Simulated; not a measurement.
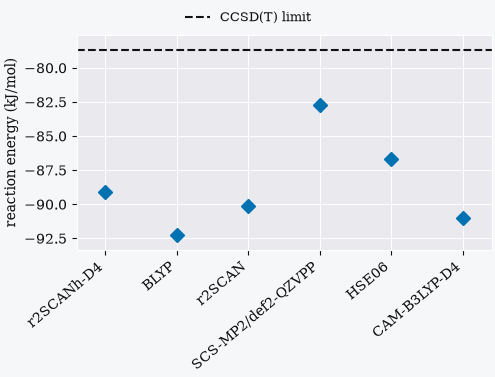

Electronic reaction energy of BSbH₃Cl (Cl[BH][SbH2]) + HCl (Cl) → BHCl₂ (ClBCl) + SbH₃ ([SbH3]) (SMILES in brackets) at several levels (functionals in def2-TZVPP unless a basis is named), isolated molecules at PBE0-D4 triple-zeta geometries, minima by their frequencies, no zero-point or thermal terms. The line is frozen-core CCSD(T) at the basis limit (MP2 extrapolated from triple and quadruple zeta, plus CCSD(T) less MP2 in a smaller set). No dispersion term is added to BLYP, r2SCAN and HSE06. The distance of SCS-MP2/def2-QZVPP to the limit includes basis error. Core potentials past Kr. The limit lies 5.1 kJ/mol from CCSD(T)/def2-TZVPP, so the line itself is uncertain by a part of that.

What range do the values span, the line included?

Answer. From −92.3 kJ/mol (BLYP) to −78.7 kJ/mol (CCSD(T) limit).

What do zero-point energy and temperature add?

Answer. Zero-point change 0.7 kJ/mol; at 298.15 K and 1 bar the CCSD(T) limit plus thermal terms gives an enthalpy of reaction of −80.4 and a free energy of −79.4 kJ/mol (harmonic PBE0-D4 modes, ideal gas).

Note: outer-core shells are correlated without core-valence functions, which makes the correlated values less sure; spin-orbit coupling is left out, and with Sb it can shift these values.
